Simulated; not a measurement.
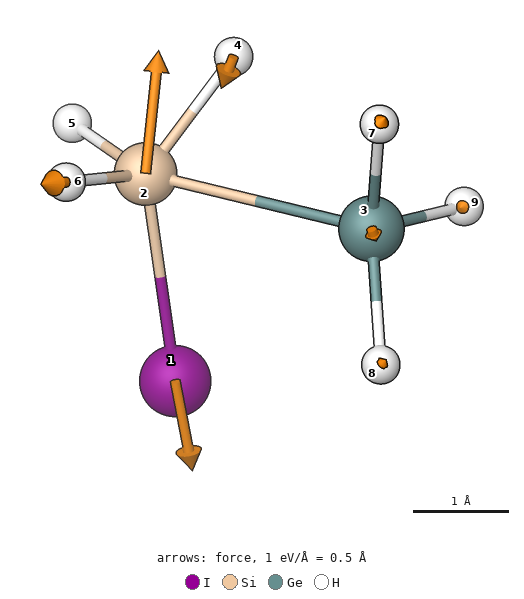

Starting geometry of GeSiH6I (multiplicity 2) (started from a transition state, displaced along its imaginary mode) with the computed forces as orange arrows. A ball-and-stick model, seen at a tilt.

All numbers below come from an electronic-structure code, UKS PBE0-D4/def2-TZVP. Settings: force threshold 0.005 eV/Å; at most 200 steps.

**What follows when this structure is relaxed?**

It isn't relaxed: the largest force vector, on Si2, is 2.64 eV/Å. The final displacements have little in common with the starting forces (cosine between the two patterns 0.14). The energy falls by 59.0 kJ/mol in 14 accepted moves (15 points after the start). The largest force component goes from 1.9 to 0.0027 eV/Å. The line search rejected the trial step at point 7 of the run, counted from 0. The largest move after the best rigid fit is that of H5, 0.83 Å. Largest moves by element: H 0.83 Å, Si 0.58 Å, Ge 0.51 Å, I 0.37 Å. Some distances before and after: Si2–Ge3 2.770 → 3.824 Å, I1–Ge3 3.350 → 3.894 Å, I1–Si2 2.342 → 2.443 Å, Si2–H4 1.566 → 1.481 Å. Bonds break: Si2–Ge3 (2.77 → 3.82 Å). Among the angles between lasting bonds that change: I1–Si2–H4 135.4° → 108.6°, H4–Si2–H5 98.8° → 110.4°, I1–Si2–H5 97.8° → 107.5°.

Cost: the PBE0-D4/def2-TZVP run behind this (9 atoms in its input) took 24 s of wall time on one NVIDIA H100 GPU, with 4 threads of AMD EPYC 7R13. Launch command: `dft run in.yaml --threads 4 --pin off --events-out ev --progress --plain --max-ram 41984MiB --backend cuda --devices 0, --max-vram 37GiB`. The host and GPU were shared with other jobs. The program was a development build.
